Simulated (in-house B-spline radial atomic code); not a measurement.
The At³⁺ ion; electrons: [Xe] 4f14 5d10 6s2 6p2. It is put inside a hard spherical wall of varying radius. The calculation used an in-house B-spline radial code at this level: non-relativistic Hartree-Fock, average of configuration, point nucleus, hard spherical wall, basis-set limit. The runs are spin-unpolarised. Wanted, and plotted below: the energy of other fillings against the starting one at the same radius, on a scale that is linear within ±10 eV and logarithmic beyond.

Against 4f14 5d10 6s2 6p2: 4f14 5d10 6s2 6p1 6f1 lies 25.4 eV above it at 9.55 bohr and never crosses it, ending at 177.1 eV at 1.31 bohr; 4f14 5d10 5f1 6s1 6p2 lies 27.2 eV above it at 9.55 bohr and crosses it between 2.09 and 1.97 bohr, ending at −214.2 eV at 1.31 bohr. At the tightest wall the lowest of the fillings run is 4f14 5d10 5f1 6s1 6p2; others weren't tried.

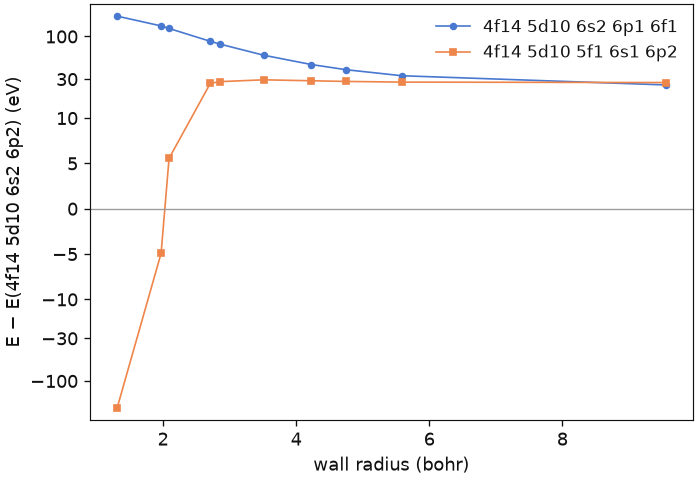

Run times: 30 timed runs behind this took 0.15 to 0.26 s of wall time each (median 0.21 s), on one thread (processor not recorded).
